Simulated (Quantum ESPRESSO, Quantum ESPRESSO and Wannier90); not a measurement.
## 2H ReSe2 monolayer: anomalous Hall and Nernst conductivities from Wannier functions

How large a transverse current does the Berry curvature of 2H ReSe2 monolayer drive, and how does it follow the filling?

Program: Quantum ESPRESSO and Wannier90. Level of theory: PBE with U = 0.75 eV on Re, plane waves, spinors with spin–orbit coupling; Wannier interpolation. Results are calculated unless marked as measured.

### 1. The structure

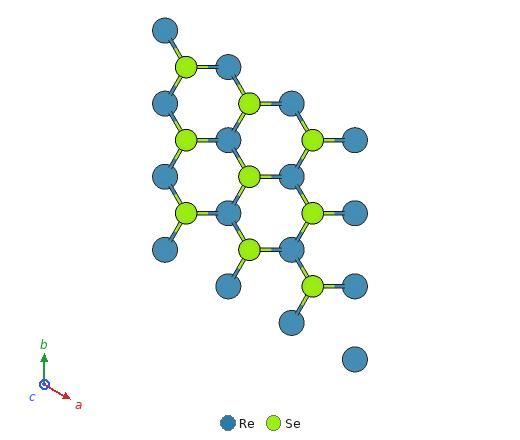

The starting structure, seen from above (rhenium blue, selenium green). 3×3×1 cells are drawn. Bonds to atoms that aren't drawn are left out. Some periodic images of atoms are drawn too.

The cell holds 3 atoms: 1 Re and 2 Se. Cell: a = 3.453 Å, b = 3.453 Å, c = 16.510 Å, α = 90.0°, β = 90.0°, γ = 120.0°. own sheet built from covalent radii, 13 A of vacuum; start for a relaxation. Vacuum lies along c.

 

### 2. Coarse relaxation

The built sheet is only a guess, so atoms and in-plane cell are relaxed first, cheaply: no spin–orbit coupling and a coarse mesh. The height of the cell is held.

File relax.in:

```
&control
  calculation = 'vc-relax', prefix = 'w', outdir = './tmp', pseudo_dir = './pseudo', forc_conv_thr = 2e-03, etot_conv_thr = 1e-5, nstep = 45
/
&system
  ibrav = 0, nat = 3, ntyp = 2
  ecutwfc = 77
  occupations = 'smearing', smearing = 'fd', degauss = 0.003675
  nspin = 2
  starting_magnetization(1) = 0.200
/
&electrons
  conv_thr = 1e-09, mixing_beta = 0.4, electron_maxstep = 100
/
&ions
/
&cell
  cell_dofree = '2Dxy', press_conv_thr = 2.0
/
CELL_PARAMETERS angstrom
 3.4525400000 0.0000000000 0.0000000000
 -1.7262700000 2.9899870000 0.0000000000
 0.0000000000 0.0000000000 16.5100000000
ATOMIC_SPECIES
 Re 1.0 Re.upf
 Se 1.0 Se.upf
ATOMIC_POSITIONS crystal
 Re 0.0000000000 0.0000000000 0.5000000000
 Se 0.3333333300 0.6666666700 0.6062975600
 Se 0.3333333300 0.6666666700 0.3937024400
K_POINTS automatic
 6 6 1 0 0 0
HUBBARD ortho-atomic
 U Re-5d 0.75
```

Command:

```bash
OMP_NUM_THREADS=1 mpirun -n 4 pw.x -nk 4 -in relax.in > relax.out
```

Log:

```text
[excerpt: banner, timings and solver notes left out]
Program PWSCF v.7.5 starts
     bravais-lattice index     =            0
     lattice parameter (alat)  =       6.5244  a.u.
     unit-cell volume          =    1150.1426 (a.u.)^3
     number of atoms/cell      =            3
     number of atomic types    =            2
     number of electrons       =        47.00
     number of Kohn-Sham states=           29
[...]
Called by h_psi:
                                        0.00s GPU  (    2290 calls)
     General routines
     Parallel routines
     Hubbard U routines
=------------------------------------------------------------------------------=
   JOB DONE.
=------------------------------------------------------------------------------=
=------------------------------------------------------------------------------=
   JOB DONE.
=------------------------------------------------------------------------------=
[key lines of the parts left out:]
!    total energy              =    -658.48686502 Ry
total magnetization       =     0.89 Bohr mag/cell
the Fermi energy is     2.7831 ev
convergence has been achieved in  15 iterations
```

Wall time 7.4 min (4 MPI ranks of Arm Neoverse V1, shared host); 30 min of CPU time.

Over 12 geometries the lattice constant goes from 3.453 to 3.409 Å and the thickness between the outer atoms from 3.51 to 3.18 Å; the total force ends at 1.0e-4 eV/Å.

### 3. Relaxation

A finer mesh and a tighter force limit finish the relaxation; a new start also renews the basis for the changed cell.

File relax.in:

```
&control
  calculation = 'vc-relax', prefix = 'w', outdir = './tmp', pseudo_dir = './pseudo', forc_conv_thr = 4e-04, etot_conv_thr = 1e-5, nstep = 45
/
&system
  ibrav = 0, nat = 3, ntyp = 2
  ecutwfc = 77
  occupations = 'smearing', smearing = 'fd', degauss = 0.003675
  nspin = 2
  starting_magnetization(1) = 0.200
/
&electrons
  conv_thr = 1e-09, mixing_beta = 0.4, electron_maxstep = 100
/
&ions
/
&cell
  cell_dofree = '2Dxy', press_conv_thr = 0.5
/
CELL_PARAMETERS angstrom
 3.4088012117 0.0000000000 0.0000000000
 -1.7044006059 2.9521084458 0.0000000000
 0.0000000000 0.0000000000 16.5100000000
ATOMIC_SPECIES
 Re 1.0 Re.upf
 Se 1.0 Se.upf
ATOMIC_POSITIONS crystal
 Re -0.0000000000 -0.0000000000 0.5000000000
 Se 0.3333333333 0.6666666667 0.5963125783
 Se 0.3333333333 0.6666666667 0.4036874217
K_POINTS automatic
 8 8 1 0 0 0
HUBBARD ortho-atomic
 U Re-5d 0.75
```

Log:

```text
[excerpt: banner, timings and solver notes left out]
[banner, memory and clock lines left out]
     bravais-lattice index     =            0
     lattice parameter (alat)  =       6.4417  a.u.
     unit-cell volume          =    1121.1860 (a.u.)^3
     number of atoms/cell      =            3
     number of atomic types    =            2
     number of electrons       =        47.00
[...]
total   stress  (Ry/bohr**3)                   (kbar)     P=       -0.55
   0.00000295   0.00000000   0.00000000            0.43        0.00        0.00
   0.00000000   0.00000295   0.00000000            0.00        0.43        0.00
   0.00000000   0.00000000  -0.00001715            0.00        0.00       -2.52
     XML data file, charge density, pseudopotentials, collected wavefunctions
                                        0.00s GPU  (    1678 calls)
     Hubbard U routines
     Hubbard U routines
[key lines of the parts left out:]
!    total energy              =    -658.48747284 Ry
total magnetization       =     0.81 Bohr mag/cell
the Fermi energy is     2.8169 ev
convergence has been achieved in  16 iterations
```

Wall time 4.5 min (4 MPI ranks); 18 min of CPU time.

Over 7 geometries the lattice constant goes from 3.409 to 3.410 Å and the thickness between the outer atoms from 3.18 to 3.17 Å; the total force ends at 0.005 eV/Å.

### 4. The state with spin–orbit coupling

Anomalous and spin Hall currents need spin–orbit coupling here, so the states are spinors from the start. The run fixes the density and the energy scale for the windows of the Wannier step. With the coupling on, the direction of the moments lowers the symmetry and decides which components may be finite.

Starting order: parallel moments, majority spin along (0.00, 0.00, 1.00).

File scf.in:

```
&control
  calculation = 'scf', prefix = 'w', outdir = './tmp', pseudo_dir = './pseudo'
/
&system
  ibrav = 0, nat = 3, ntyp = 2
  ecutwfc = 73
  occupations = 'smearing', smearing = 'fd', degauss = 0.003675
  nbnd = 59
  noncolin = .true., lspinorb = .true.
  starting_magnetization(1) = 0.200, angle1(1) = 0.0000, angle2(1) = 0.0000
/
&electrons
  conv_thr = 1e-09, mixing_beta = 0.4, mixing_mode = 'plain', electron_maxstep = 100
/
CELL_PARAMETERS angstrom
 3.41012206 0.00000000 0.00000000
 -1.70506103 2.95325234 0.00000000
 0.00000000 0.00000000 16.51000000
ATOMIC_SPECIES
 Re 1.0 Re.upf
 Se 1.0 Se.upf
ATOMIC_POSITIONS crystal
 Re -0.00000000 -0.00000000 0.50000000
 Se 0.33333333 0.66666667 0.59591666
 Se 0.33333333 0.66666667 0.40408334
K_POINTS automatic
 7 7 1 0 0 0
HUBBARD ortho-atomic
 U Re-5d 0.75
```

Command:

```bash
OMP_NUM_THREADS=1 mpirun -n 4 pw.x -nk 4 -in scf.in > scf.out
```

Log:

```text
[excerpt: banner, timings and solver notes left out]
[banner, memory and clock lines left out]
     bravais-lattice index     =            0
     lattice parameter (alat)  =       6.4442  a.u.
     unit-cell volume          =    1122.0550 (a.u.)^3
     number of atoms/cell      =            3
     number of atomic types    =            2
     number of electrons       =        47.00
     number of Kohn-Sham states=           59
     kinetic-energy cutoff     =      73.0000  Ry
     charge density cutoff     =     292.0000  Ry
     scf convergence threshold =      1.0E-09
     mixing beta               =       0.4000
     number of iterations used =            8  plain     mixing
     Exchange-correlation= PBE
                           (   1   4   3   4   0   0   0)
     Noncollinear calculation with spin-orbit
     Hubbard projectors: ortho-atomic
     Hubbard parameters of DFT+U (Dudarev formulation) in eV:
     U(Re-5d) =  0.7500
     Internal variables: lda_plus_u =T, lda_plus_u_kind = 0
     Internal variables: orbital_resolved =F, hub_pot_fix =F, apply_U = F
     celldm(1)=   6.444197  celldm(2)=   0.000000  celldm(3)=   0.000000
     celldm(4)=   0.000000  celldm(5)=   0.000000  celldm(6)=   0.000000
     crystal axes: (cart. coord. in units of alat)
[... cut ...]
     estimated scf accuracy    <          4.3E-09 Ry
     total magnetization       =    -0.00    -0.00     0.27 Bohr mag/cell
     absolute magnetization    =     0.30 Bohr mag/cell
     iteration # 99     ecut=    73.00 Ry     beta= 0.40
     total energy              =    -658.72485680 Ry
     estimated scf accuracy    <          6.1E-09 Ry
     total magnetization       =     0.00    -0.00     0.27 Bohr mag/cell
     absolute magnetization    =     0.30 Bohr mag/cell
     iteration #100     ecut=    73.00 Ry     beta= 0.40
     total energy              =    -658.72485694 Ry
     estimated scf accuracy    <          6.0E-09 Ry
     total magnetization       =     0.00     0.00     0.27 Bohr mag/cell
     absolute magnetization    =     0.30 Bohr mag/cell
     End of self-consistent calculation
     convergence NOT achieved after 100 iterations: stopping
     XML data file, charge density
                                        0.00s GPU  (    1821 calls)
     Hubbard U routines
Note: The following floating-point exceptions are signalling: IEEE_UNDERFLOW_FLAG
Note: The following floating-point exceptions are signalling: IEEE_UNDERFLOW_FLAG
Note: The following floating-point exceptions are signalling: IEEE_UNDERFLOW_FLAG
Note: The following floating-point exceptions are signalling: IEEE_UNDERFLOW_FLAG
Note: The following floating-point exceptions are signalling: IEEE_UNDERFLOW_FLAG
Note: The following floating-point exceptions are signalling: IEEE_UNDERFLOW_FLAG
Note: The following floating-point exceptions are signalling: IEEE_UNDERFLOW_FLAG
```

Run time: 22 min. Hardware: 4 MPI ranks.

The run stopped without converging, so none of its numbers is a property of the system.

### 5. Outcome

```yaml
hall_conductivities: none obtained
```

**Reading.** The self-consistent run didn't converge, so no Wannier model was built.

[Logs and program files are shortened in this print: banners, set-up blocks, solver, clock and traceback lines can be left out without a mark of their own.]

[Logs are printed without paths, hosts, clocks, repeated set-up lines and the standing remarks that a program may print on its own settings, such as how far it seeks lower states.]

[Hosts, paths, dates, database ids (printed as entryN), source tags and the programs' standing remarks are cut or masked in the printed files.]

[Where a cell is said to come from a database of computed structures, the database is the Materials Project.]

[Lattice constants of own cells that a recipe calls measured were typed without a cited source.]
